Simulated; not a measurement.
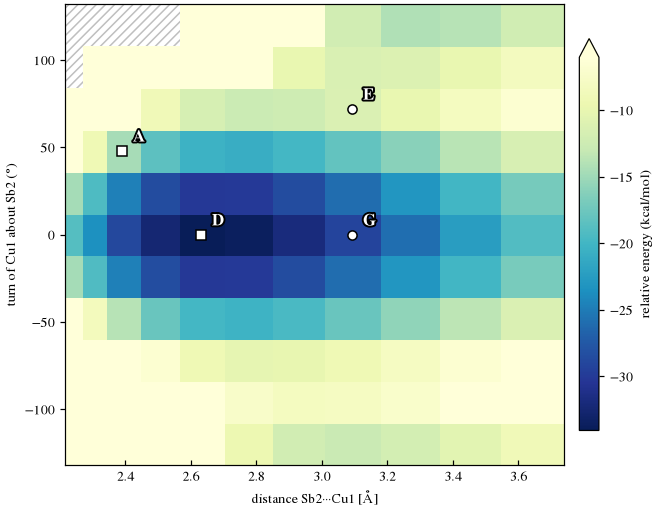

CuH₃Sb, charge +1. 
- The turn is about an axis along (0.49, 0.53, 0.69) in the frame of the relaxed pair, normal to the line between the partners.
- First axis: distance Sb2···Cu1. Second axis: turn of Cu1 about Sb2.
- Grid: 11 × 11 points. At 5 points there is no value (left out of the scan, as a rule where atoms come close).
- Energies: kcal/mol, counted from the ion and the molecule far apart, frozen as in the relaxed pair, each in its own basis (no counterpoise correction).
- Energies and slopes of some neighbouring points disagree (a jump in structure or state, or too coarse a mesh).
- Method: RHF/def2-TZVPD.

In the figure: one coloured cell a grid point, one colour for all values above the top of the scale, hatched blanks where no value was computed, lettered points.

Rank the lettered points by energy, lowest first.

Answer. D (−34.1 kcal/mol), G (−29.2 kcal/mol), A (−14.6 kcal/mol), E (−11.4 kcal/mol).

The run behind this (5 atoms in its input) took 18 min of wall time on one thread of Arm Neoverse N1. Launch command: `dft run input.yaml --threads 1 --pin off --max-ram 2560MiB --backend cpu --events-out ev --progress --plain --runs-dir out`. The host was shared with other jobs. The program was a development build.
